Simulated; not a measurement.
## Electronic structure of FHOZn···HCl in real space

| atom | x (Å) | y (Å) | z (Å) |
| --- | --- | --- | --- |
| Zn | -0.4091 | 0.3704 | -0.0788 |
| Cl | 1.8914 | -1.2279 | 0.4587 |
| O | -1.7803 | -0.5341 | -0.7586 |
| H | 2.0971 | 0.0019 | 0.7724 |
| F | 0.7956 | 1.5034 | 0.5841 |
| H | -2.5949 | -0.1137 | -0.9779 |

The calculation used an electronic-structure code, RHF/def2-SVP.

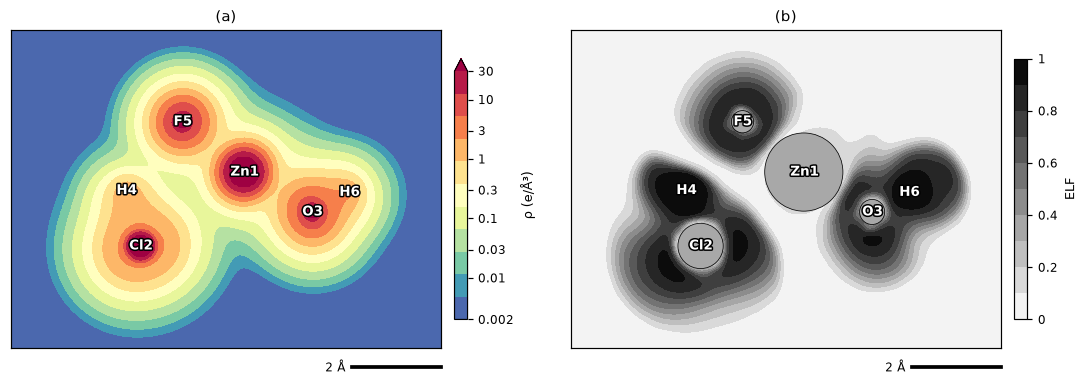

Figure 1. (a) electron density; (b) electron localisation function on the molecular plane. Grey discs cover the atomic cores in the ELF map.

Read the bonding off the picture.

The plane passes through Zn, Cl, O, H and F nuclei.
Zn1···Cl2 (2.85 Å): the density falls to about 0.12 e/Å³ on the way; the ELF dips to about 0.05 between them.
Zn–O (1.78 Å): ρ at the midpoint is about 0.86 e/Å³; the ELF peaks at about 0.85 in the valence shell of O, 0.6 Å from its nucleus, and is about 0.20 at the midpoint.
Zn–F (1.78 Å): the density is about 0.75 e/Å³ at the midpoint; the ELF peaks at about 0.80 in the valence shell of F, 0.5 Å from its nucleus, and is about 0.10 at the midpoint.
O–H (0.94 Å): ρ at the midpoint is about 3.8 e/Å³; the ELF climbs to about 1 towards the hydrogen, as it does in any bond to H; a covalent bond by its length.
Cl–H (1.29 Å): ρ at the midpoint is about 1.9 e/Å³; the ELF climbs to about 1 towards the hydrogen.
The ELF also peaks beside Cl2, O3 and F5, away from the bonds: lone-pair regions.

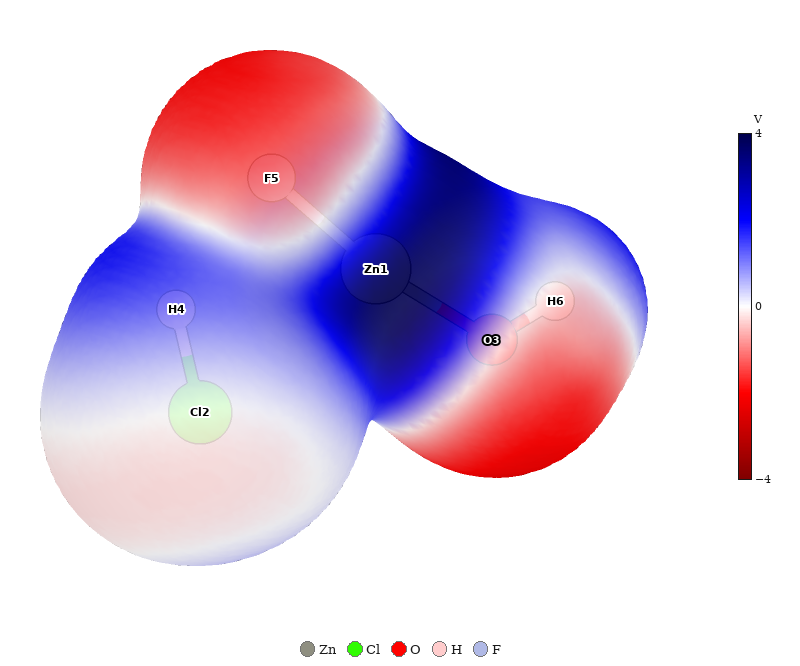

Figure 2. The electrostatic potential painted on the density surface at 0.002 e/bohr³, seen at a tilt; the colour scale runs from red (negative) to blue (positive).

Which sites attract a positive test charge, and which a negative one?

A positive charge is drawn to the negative regions and a negative charge to the positive ones. The most negative region (about −2.3 V) lies over O3, the most positive (about +3.9 V) over Zn1. O3 is a likely acceptor of a hydrogen bond.

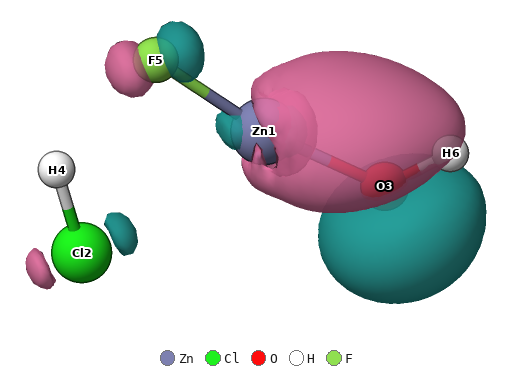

Figure 3. The HOMO−1 at ±0.1 Å⁻³ᐟ² (teal and pink are the two phases), seen at a tilt.

Where does this orbital lie, and at what energy?

It lies mainly on O3 (about 75 %) and Zn1 (about 15 %); it is symmetric in the molecular plane (an in-plane orbital: σ, lone-pair or in-plane π type); largely a lone pair of O3. Its energy is −12.67 eV.

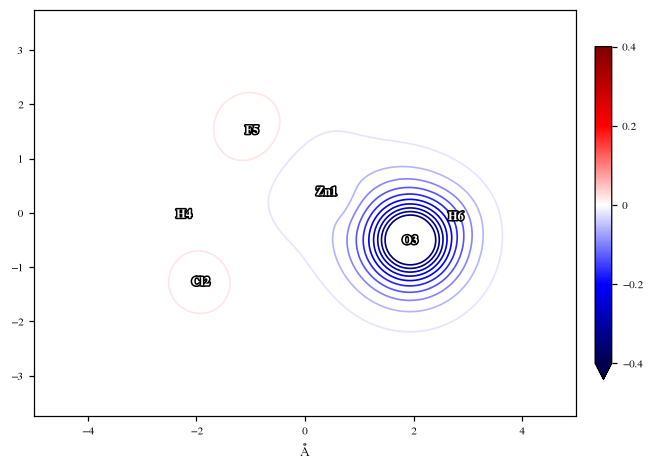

Figure 4. The HOMO on a plane 0.8 Å above the molecular plane (values in Å⁻³ᐟ²; the overall sign is arbitrary).

Where does this orbital lie, and at what energy?

By Hirshfeld shares it lies mainly on O3 (about 85 %) and Zn1 (about 10 %); it changes sign across the molecular plane (π type). Its energy is −12.38 eV.

Timing: the run behind this (6 atoms in its input) took 15 s of wall time on 2 threads of Intel Xeon Platinum 8488C (Sapphire Rapids), with a peak memory of 0.18 GiB. Command: `dft run input.yaml --threads 2 --pin off --max-ram 3072MiB --backend cpu --events-out ev --progress --plain --runs-dir out`. The host was shared with other jobs. The program was a development build.
